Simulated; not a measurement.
**CH$_{5}$Al$_{2}$F: density, localisation and related maps**

```csv
atom,x (Å),y (Å),z (Å)
C,0.0694,0.1459,0.7687
Al,1.4984,0.9203,-0.2273
Al,0.0169,-1.3761,-0.5540
F,1.5346,-0.3661,-1.4385
H,-1.1211,-1.3256,-1.6687
H,0.7219,-2.7372,-0.1173
H,0.3323,-0.1349,1.8048
H,2.5732,2.0450,-0.4843
H,-0.8447,0.7651,0.8177
```

Geometry: r2SCAN-D4/def2-SVP.

These are results of isolated molecule in a Gaussian basis; Kohn-Sham density functional theory, functional PBE0, not measurements.

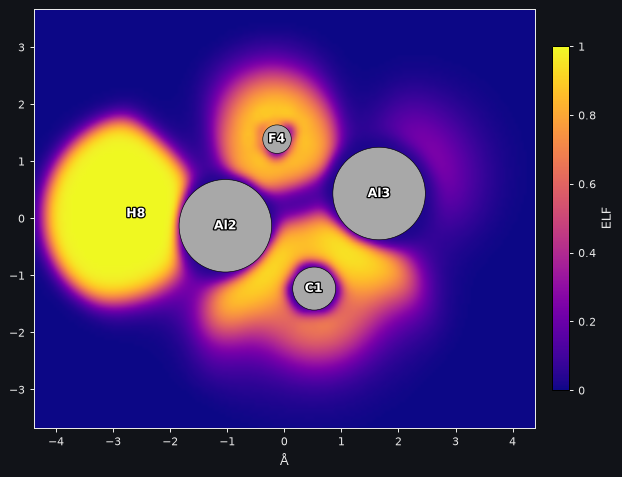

Figure 1. ELF on the plane of atoms F4, Al2 and H8. Grey discs cover the atomic cores.

Describe what can be read from this map.

- The plane passes through C, Al, F and H nuclei.
- Al–F (1.77 Å): the ELF peaks at about 0.85 in the valence shell of F, 0.5 Å from its nucleus, and is about 0.35 at the midpoint.
- C–Al (1.91 Å): the ELF peaks at about 0.90 between the atoms (a polar covalent bond).
- C–Al (2.02 Å): the ELF peaks at about 0.95 between the atoms, as expected for a shared but strongly polarised pair.
- Al–F (2.03 Å): the ELF is about 0.30 at the midpoint.
- Al–H (1.58 Å): the ELF climbs to about 1 towards the hydrogen.
- The ELF also peaks beside F4, away from the bonds: lone-pair regions.

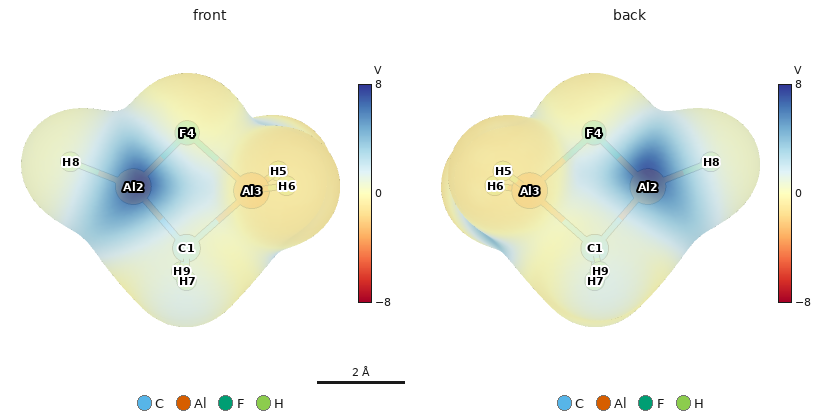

Figure 2. The electrostatic potential painted on the density surface at 0.004 e/bohr³, seen from the front and from behind; red is negative and blue positive.

Which sites attract a positive test charge, and which a negative one?

A positive charge is drawn to the negative regions and a negative charge to the positive ones. The most negative region (about −0.9 V) lies over H5 and H6, the most positive (about +6.8 V) over Al2.

How polar is the molecule by this calculation?

Its dipole moment is 3.33 D.

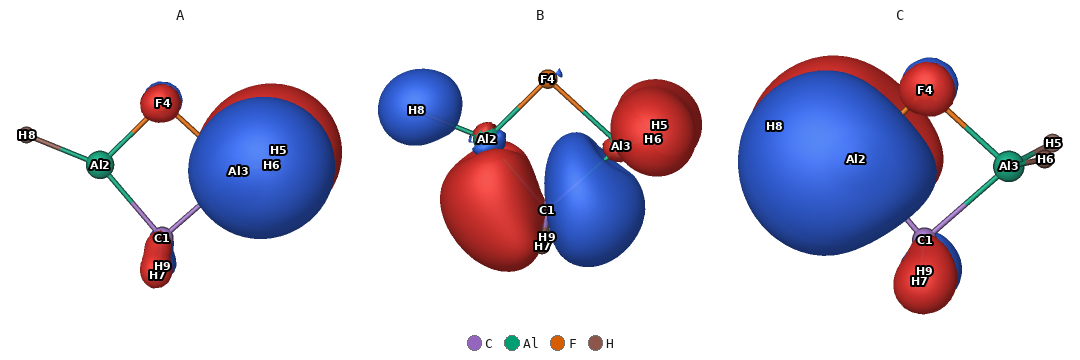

Figure 3. Three frontier orbitals at ±0.08 Å⁻³ᐟ² (blue and red are the two phases), in no order.

Order the three orbitals by energy and name them.

A is the HOMO−1 (−7.77 eV). By Hirshfeld shares it lies mainly on Al3 (about 35 %), H5 (about 30 %) and H6 (about 30 %). B is the HOMO (−7.29 eV). By Hirshfeld shares it lies mainly on C1 (about 45 %), Al3 (about 20 %) and Al2 (about 15 %). C is the LUMO (−1.60 eV). Its weight (Hirshfeld) is mainly on Al2 (about 75 %) and H8 (about 5 %).

What is the HOMO–LUMO gap?

5.69 eV between the orbital energies.

Time and hardware: the run behind this (9 atoms in its input) needed 12 s on one thread of Arm Neoverse V1. The command was `dft run input.yaml --threads 1 --pin off --max-ram 2610MiB --events-out events.jsonl --progress --plain --runs-dir runs`. The host was shared, and the program was a development build.
